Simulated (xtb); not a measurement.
# GFN2-xTB run of TaN3H6O (SMILES [NH2][Ta]([NH2])([NH2])=[O])

We compute a geometry optimisation of TaN3H6O. 

The calculation is run with xtb 6.7.1 later snapshot.

1 further run of the same task is left out (set aside as unsound or not needed).

## 1. The system as given

TaN3H6O: 11 atoms, total charge 0, spin state singlet. SMILES: `[NH2][Ta]([NH2])([NH2])=[O]`. Geometry: relaxed at PBE0-D4/def2-TZVP. This is one conformer, not always the lowest. The run starts from this shape.

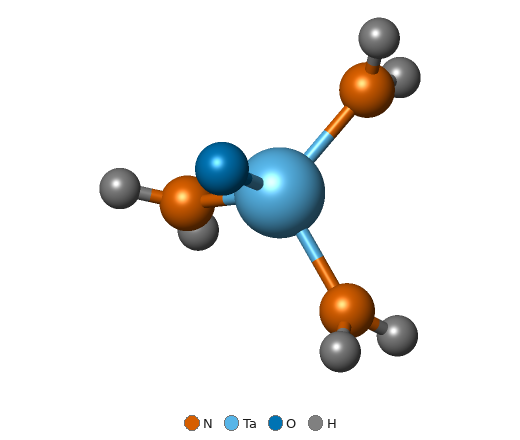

The structure, seen from a chosen angle (nitrogen orange, tantalum blue, oxygen blue, hydrogen grey).

## 2. A geometry optimisation at GFN2-xTB

Input file mol.xyz:

```xyz
11

N     -1.068900     1.541700     0.275100
Ta     0.377900     0.175400     0.149000
N     -0.040500    -1.403900     1.291900
N      0.662700    -0.378900    -1.745000
O      1.836300     0.883700     0.725500
H     -0.907900     2.505600     0.526000
H     -2.060700     1.370400     0.202900
H     -0.709400    -2.130700     1.085500
H      0.473200    -1.642100     2.126900
H     -0.054400    -0.635500    -2.407000
H      1.557400    -0.342700    -2.210100
```

Launch:

```
$ xtb mol.xyz -o vtight --gfn2 | tee xtb.out
```

Log:

```text
* xtb version 6.7.1
   ID    Z sym.   atoms
    1    7 N      1, 3, 4
    2   73 Ta     2
    3    8 O      5
    4    1 H      6-11

           -------------------------------------------------
          |                Calculation Setup                |
           -------------------------------------------------

          program call               : xtb mol.xyz -o vtight --gfn2
          coordinate file            : mol.xyz
          omp threads                :                     1

           -------------------------------------------------
          |                 G F N 2 - x T B                 |
           -------------------------------------------------

      * Hamiltonian:
        H0-scaling (s, p, d)           1.850000    2.230000    2.230000
        zeta-weighting                 0.500000
      * Dispersion:
        s8                             2.700000
        a1                             0.520000
        a2                             5.000000
        s9                             5.000000
      * Repulsion:
        kExp                           1.500000    1.000000
        rExp                           1.000000
      * Coulomb:
        alpha                          2.000000
        third order                    shell-resolved
        anisotropic                    true
        a3                             3.000000
        a5                             4.000000
        cn-shift                       1.200000
        cn-exp                         4.000000
        max-rad                        5.000000

          ...................................................
          :                      SETUP                      :
          :.................................................:
          :  # basis functions                  32          :
          :  # atomic orbitals                  31          :
          :  # shells                           17          :
          :  # electrons                        32          :
          :  max. iterations                   250          :
          :  Hamiltonian                  GFN2-xTB          :
          :  restarted?                      false          :
          :  GBSA solvation                  false          :
          :  PC potential                    false          :
          :  electronic temp.          300.0000000     K    :
          :  accuracy                    1.0000000          :
          :  -> integral cutoff          0.2500000E+02      :
          :  -> integral neglect         0.1000000E-07      :
          :  -> SCF convergence          0.1000000E-05 Eh   :
          :  -> wf. convergence          0.1000000E-03 e    :
          :  Broyden damping             0.4000000          :
          :  net charge                          0          :
          :  unpaired electrons                  0          :
          ...................................................

 iter      E             dE          RMSdq      gap      omega  full diag
   1    -16.4731099 -0.164731E+02  0.173E+01    1.17       0.0  T
   2    -17.3298065 -0.856697E+00  0.166E+01    5.27       1.0  T
   3    -17.8348201 -0.505014E+00  0.109E+01    3.95       1.0  T
[... 10 lines of this table left out ...]
  14    -17.9276164 -0.362984E-09  0.956E-05    3.76     315.4  T

   *** convergence criteria satisfied after 14 iterations ***

         #    Occupation            Energy/Eh            Energy/eV
      -------------------------------------------------------------
         1        2.0000           -0.6497821             -17.6815
       ...           ...                  ...                  ...
        10        2.0000           -0.4403720             -11.9831
        11        2.0000           -0.4026370             -10.9563
        12        2.0000           -0.4026331             -10.9562
[... 8 lines of this table left out ...]
        21                         -0.1569667              -4.2713
       ...                                ...                  ...
        31                          0.7592072              20.6591
      -------------------------------------------------------------
                  HL-Gap            0.1381407 Eh            3.7590 eV
             Fermi-level           -0.3030981 Eh           -8.2477 eV

 SCC (total)                   0 d,  0 h,  0 min,  0.009 sec
 SCC setup                      ...        0 min,  0.000 sec (  1.099%)
 Dispersion                     ...        0 min,  0.000 sec (  0.659%)
 classical contributions        ...        0 min,  0.000 sec (  0.137%)
 integral evaluation            ...        0 min,  0.001 sec ( 12.886%)
 iterations                     ...        0 min,  0.005 sec ( 57.446%)
 molecular gradient             ...        0 min,  0.002 sec ( 26.593%)
 printout                       ...        0 min,  0.000 sec (  1.007%)

[... 3 lines left out ...]
         :: total energy             -17.776935508920 Eh    ::
[... 32 lines left out ...]
          :   energy convergence         0.1000000E-06 Eh   :
          :   grad. convergence          0.2000000E-03 Eh/α :
[... 26 lines left out ...]
 * total energy  :   -17.7769355 Eh     change       -0.1060840E-10 Eh
[... 16 lines left out ...]
 * total energy  :   -17.7774266 Eh     change       -0.4911376E-03 Eh
[... 16 lines left out ...]
 * total energy  :   -17.7776139 Eh     change       -0.1872170E-03 Eh
[... 17 lines left out ...]
 * total energy  :   -17.7776406 Eh     change       -0.2675863E-04 Eh
[... 17 lines left out ...]
 * total energy  :   -17.7776790 Eh     change       -0.3840926E-04 Eh
[... 18 lines left out ...]
 * total energy  :   -17.7777081 Eh     change       -0.2902888E-04 Eh
[... 18 lines left out ...]
 * total energy  :   -17.7777301 Eh     change       -0.2199230E-04 Eh
[... 18 lines left out ...]
 * total energy  :   -17.7777453 Eh     change       -0.1523260E-04 Eh
[... 16 lines left out ...]
 * total energy  :   -17.7777540 Eh     change       -0.8735433E-05 Eh
[... 16 lines left out ...]
 * total energy  :   -17.7777556 Eh     change       -0.1594384E-05 Eh
[... 16 lines left out ...]
 * total energy  :   -17.7777572 Eh     change       -0.1578287E-05 Eh
[... 16 lines left out ...]
 * total energy  :   -17.7777579 Eh     change       -0.7402279E-06 Eh
[... 15 lines left out ...]
 * total energy  :   -17.7777580 Eh     change       -0.1143266E-06 Eh
[... 14 lines left out ...]
 * total energy  :   -17.7777581 Eh     change       -0.6650268E-08 Eh
[... 4 lines left out ...]
   *** GEOMETRY OPTIMIZATION CONVERGED AFTER 14 ITERATIONS ***
[... 2 lines left out ...]
 total energy gain   :        -0.0008225 Eh       -0.5162 kcal/mol
[... 15 lines left out ...]
 final structure:
[... 34 lines left out ...]
          |                Final Singlepoint                |
[... 18 lines left out ...]
          :  -> SCF convergence          0.1000000E-05 Eh   :
          :  -> wf. convergence          0.1000000E-03 e    :
[... 10 lines left out ...]
   *** convergence criteria satisfied after 3 iterations ***
[... 16 lines left out ...]
 SCC (total)                   0 d,  0 h,  0 min,  0.005 sec
 SCC setup                      ...        0 min,  0.000 sec (  1.755%)
 Dispersion                     ...        0 min,  0.000 sec (  0.656%)
 classical contributions        ...        0 min,  0.000 sec (  0.223%)
 integral evaluation            ...        0 min,  0.001 sec ( 20.848%)
 iterations                     ...        0 min,  0.001 sec ( 28.749%)
 molecular gradient             ...        0 min,  0.002 sec ( 45.009%)
 printout                       ...        0 min,  0.000 sec (  2.428%)

         :::::::::::::::::::::::::::::::::::::::::::::::::::::
         ::                     SUMMARY                     ::
         :::::::::::::::::::::::::::::::::::::::::::::::::::::
         :: total energy             -17.777758054700 Eh    ::
         :: gradient norm              0.000098525865 Eh/a0 ::
         :: HOMO-LUMO gap              3.758999449438 eV    ::
         ::.................................................::
         :: SCC energy               -17.923705799922 Eh    ::
         :: -> isotropic ES            0.099016725994 Eh    ::
         :: -> anisotropic ES          0.007344145205 Eh    ::
         :: -> anisotropic XC          0.003153208030 Eh    ::
         :: -> dispersion             -0.005905627907 Eh    ::
         :: repulsion energy           0.145947745223 Eh    ::
         :: add. restraining           0.000000000000 Eh    ::
         :: total charge               0.000000000000 e     ::
         :::::::::::::::::::::::::::::::::::::::::::::::::::::

           -------------------------------------------------
          |                Property Printout                |
           -------------------------------------------------

    * Orbital Energies and Occupations

         #    Occupation            Energy/Eh            Energy/eV
      -------------------------------------------------------------
         1        2.0000           -0.6497344             -17.6802
       ...           ...                  ...                  ...
         4        2.0000           -0.6025411             -16.3960
         5        2.0000           -0.5242040             -14.2643
         6        2.0000           -0.5089980             -13.8505
[... 20 lines of this table left out ...]
        27                          0.2181588               5.9364
       ...                                ...                  ...
        31                          0.7572985              20.6071
      -------------------------------------------------------------
                  HL-Gap            0.1381407 Eh            3.7590 eV
             Fermi-level           -0.3016021 Eh           -8.2070 eV

     #   Z          covCN         q      C6AA      α(0)
     1   7          2.489    -0.468    32.406     8.454
     2  73          3.050     0.915   282.034    36.423
     3   7          2.489    -0.468    32.406     8.454
[... 7 lines of this table left out ...]
    11   1          0.864     0.179     1.218     1.729

 Mol. C6AA /au·bohr⁶  :       2034.339778
 Mol. C8AA /au·bohr⁸  :     120099.344454
 Mol. α(0) /au        :         79.019778

Wiberg/Mayer (AO) data.
largest (>0.10) Wiberg bond orders for each atom

 ---------------------------------------------------------------------------
     #   Z sym  total        # sym  WBO       # sym  WBO       # sym  WBO
 ---------------------------------------------------------------------------
     1   7      3.176 --     2      1.102     7      0.930     6      0.930
     2  73      5.687 --     5      2.159     3      1.102     4      1.102
                             1      1.102
     3   7      3.176 --     2      1.102     8      0.930     9      0.930
     4   7      3.176 --     2      1.102    10      0.930    11      0.930
     5   8      2.339 --     2      2.159
[... 5 lines of this table left out ...]
    11   1      0.968 --     4      0.930
 ---------------------------------------------------------------------------

Topologies differ in total number of bonds
Writing topology from bond orders to xtbtopo.mol

molecular dipole:
                 x           y           z       tot (Debye)
 q only:       -1.330      -0.646      -0.526
   full:       -2.075      -1.008      -0.820       6.223
molecular quadrupole (traceless):
                xx          xy          yy          xz          yz          zz
 q only:       -4.734      -4.251       2.031      -3.485      -1.679       2.703
  q+dip:       -5.926      -5.309       2.547      -4.359      -2.096       3.379
   full:       -5.823      -5.215       2.503      -4.284      -2.059       3.320

           -------------------------------------------------
          |                Geometry Summary                 |
           -------------------------------------------------

      molecular mass/u    :      245.0150347
   center of mass at/Å    :        0.3555919       0.1646150       0.1401339
  moments of inertia/u·Å² :        0.1639940E+03   0.1639992E+03   0.1893778E+03
rotational constants/cm⁻¹ :        0.1027942E+00   0.1027910E+00   0.8901589E-01

 * 10 selected distances

     #   Z          #   Z                                           value/Å
     1   7          2  73                                         1.9911426
     2  73          3   7                                         1.9911478 (max)
     2  73          4   7                                         1.9911434
     2  73          5   8                                         1.7208853
     1   7          6   1                                         1.0139152
     1   7          7   1                                         1.0150626
     3   7          8   1                                         1.0151100
     3   7          9   1                                         1.0138989
     4   7         10   1                                         1.0151612
     4   7         11   1                                         1.0138857 (min)

 * 3 distinct bonds (by element types)

   Z      Z             #   av. dist./Å        max./Å        min./Å
   1 H    7 N           6     1.0145056     1.0151612     1.0138857
   7 N   73 Ta          3     1.9911446     1.9911478     1.9911426
   8 O   73 Ta          1     1.7208853     1.7208853     1.7208853

optimized geometry written to: xtbopt.xyz

           -------------------------------------------------
          | TOTAL ENERGY              -17.777758054700 Eh   |
          | GRADIENT NORM               0.000098525865 Eh/α |
          | HOMO-LUMO GAP               3.758999449438 eV   |
           -------------------------------------------------

------------------------------------------------------------------------
------------------------------------------------------------------------
 total:
 * wall-time:     0 d,  0 h,  0 min,  0.106 sec
 *  cpu-time:     0 d,  0 h,  0 min,  0.106 sec
 * ratio c/w:     1.000 speedup
 SCF:
 * wall-time:     0 d,  0 h,  0 min,  0.009 sec
 *  cpu-time:     0 d,  0 h,  0 min,  0.009 sec
 * ratio c/w:     1.000 speedup
 ANC optimizer:
 * wall-time:     0 d,  0 h,  0 min,  0.088 sec
 *  cpu-time:     0 d,  0 h,  0 min,  0.088 sec
 * ratio c/w:     1.000 speedup
```

Standard error:

```text
normal termination of xtb
```

Wall time 0.12 s (1 thread of Arm Neoverse N1, shared host).

The path in brief:

```csv
step,energy from the first frame kept (eV)
0,0.0000
1,-0.0134
2,-0.0185
3,-0.0192
4,-0.0202
5,-0.0210
6,-0.0216
7,-0.0220
8,-0.0223
9,-0.0223
10,-0.0224
11,-0.0224
12,-0.0224
13,-0.0224
```

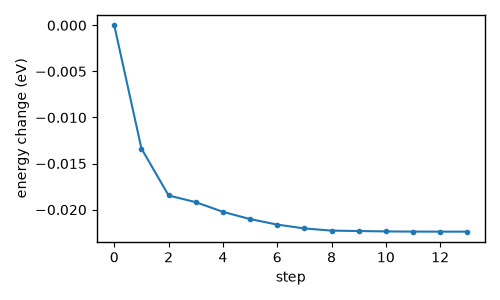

Energy along the run.

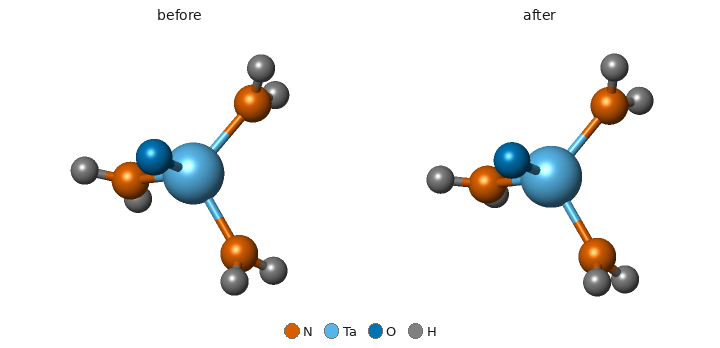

Before and after, at one scale.

After the run. Bond lengths: N1–Ta2 1.991 Å, Ta2–N3 1.991 Å, Ta2–N4 1.991 Å, Ta2–O5 1.721 Å, N1–H6 1.014 Å, N1–H7 1.015 Å, N3–H8 1.015 Å, N3–H9 1.014 Å, N4–H10 1.015 Å, N4–H11 1.014 Å. Some angles: N1–Ta2–N3 111.6°, N1–Ta2–N4 111.6°, N1–Ta2–O5 107.3°, N3–Ta2–N4 111.6°, N3–Ta2–O5 107.3°, N4–Ta2–O5 107.3°, Ta2–N1–H6 125.5°, Ta2–N1–H7 127.5°, Ta2–N3–H8 127.5°, Ta2–N3–H9 125.5°.

## 3. Summary of results

Level: GFN2-xTB.

| quantity | value |
| --- | --- |
| total energy at the end | -17.77776 Eh |
| dipole moment | 6.22 D |
| HOMO energy | -10.09 eV |
| LUMO energy | -6.33 eV |
| HOMO–LUMO gap | 3.76 eV |
| dispersion energy | -15.51 kJ/mol |
| mean polarisability (D4 model) | 79.0 bohr³ |

In words: At the final geometry: Bond lengths: N1–Ta2 1.991 Å, Ta2–N3 1.991 Å, Ta2–N4 1.991 Å, Ta2–O5 1.721 Å, N1–H6 1.014 Å, N1–H7 1.015 Å, N3–H8 1.015 Å, N3–H9 1.014 Å, N4–H10 1.015 Å, N4–H11 1.014 Å. Some angles: N1–Ta2–N3 111.6°, N1–Ta2–N4 111.6°, N1–Ta2–O5 107.3°, N3–Ta2–N4 111.6°, N3–Ta2–O5 107.3°, N4–Ta2–O5 107.3°, Ta2–N1–H6 125.5°, Ta2–N1–H7 127.5°, Ta2–N3–H8 127.5°, Ta2–N3–H9 125.5°. The optimisation took 14 steps and changed the energy by -0.022 eV. Mulliken charges run from -0.53 on O5 to +0.91 on Ta2.
